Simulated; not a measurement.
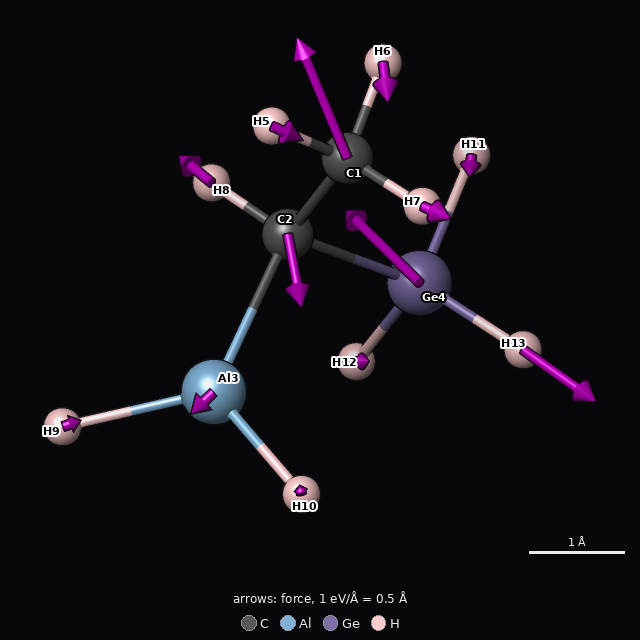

Starting geometry of C₂H₉AlGe (coarse preliminary run) with the computed forces as purple arrows. Style: ball-and-stick. Shown from a free direction.

The start comes from a force field.

Level of theory: RKS PBE-D4/def2-SVP. Settings: force threshold 0.03 eV/Å; at most 200 steps.

What follows when this structure is relaxed?

It isn't relaxed: the largest force vector, on Ge4, is 3.15 eV/Å. The final displacements have little in common with the starting forces (cosine between the two patterns 0.11). The energy falls by 0.373 eV in 15 accepted moves (16 points after the start). The largest force component goes from 3 to 0.016 eV/Å. The line search rejected the trial step at point 9 of the run, counted from 0. H9 moves most after the best rigid fit: 0.95 Å. Largest moves by element: H 0.95 Å, Ge 0.18 Å, C 0.12 Å, Al 0.07 Å. Near-neighbour distances that change, for instance: Ge4–H13 1.443 → 1.558 Å, C2–Ge4 1.938 → 1.988 Å, C1–C2 1.500 → 1.541 Å, Ge4–H11 1.597 → 1.556 Å. Bond angles that change, for instance: Ge4–C2–H8 112.7° → 103.0°, C1–C2–Al3 110.0° → 116.3°, H5–C1–H6 101.7° → 106.7°. Among other motions, groups turn about C2–Al3 by about 40°. The run took 25 s on 4 threads of Arm Neoverse V2, on a shared host.
